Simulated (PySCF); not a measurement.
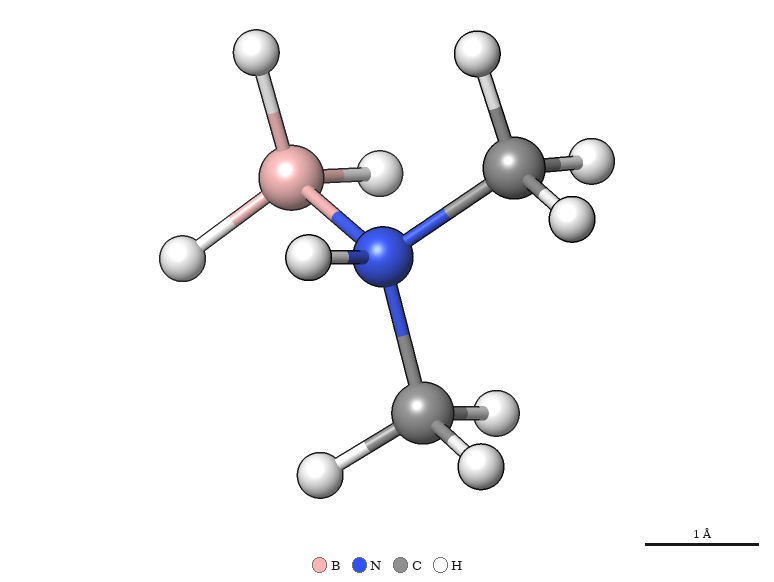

The picture shows a molecular structure as a ball-and-stick model. Every bond is drawn as one stick, whatever its order.

The geometry was computed by an optimisation with PBE0-D3(BJ)/def2-SVP. No frequency run is at hand to confirm it as a minimum.

Which formula does it have?

Answer. C₂H₁₀BN, 14 atoms: 2 carbon, 10 hydrogen, 1 boron and 1 nitrogen.

What is its SMILES?

Answer. [BH3-][NH+](C)C

Name some functional groups or characteristic bonds that it holds.

Answer. Among them: B–H bond.

How many bonds of each kind are drawn?

Answer. 6 C–H, 3 B–H, 2 C–N, 1 B–N, 1 N–H.

Describe its rings.

Answer. It has no ring.

Cost: the PBE0-D3(BJ)/def2-SVP geometry optimisation behind this (14 atoms in its input) needed 36 s on one thread of Arm Neoverse V1, with a peak memory of 0.5 GiB. The host was shared, so the time is rough.
